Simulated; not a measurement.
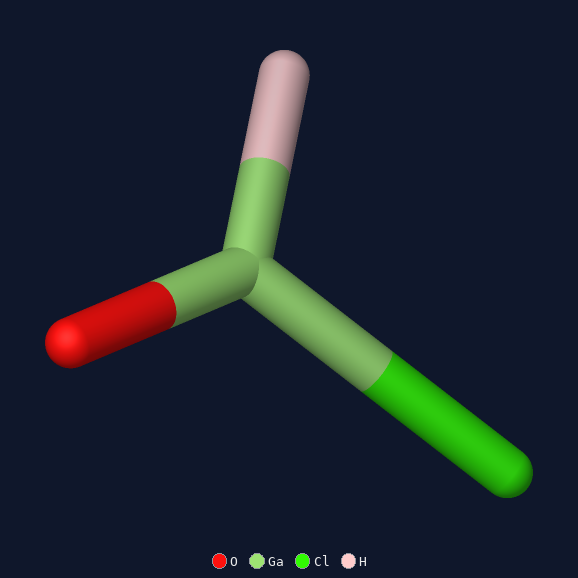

The species has charge −1 and is a spin singlet. The computed structure is the end point of a PBE0-D4/def2-TZVPD optimisation. No frequency run is at hand to confirm it as a minimum. Level of theory: RHF-CCSD(T), frozen core/def2-TZVPPD.

Estimate the T1 diagnostic.

0.020.

Time and hardware: the CCSD(T)/def2-TZVPPD run behind this (4 atoms in its input) needed 14 s (wall time) on 2 threads of Intel Xeon Platinum 8375C. The host was shared, and the program was a development build.
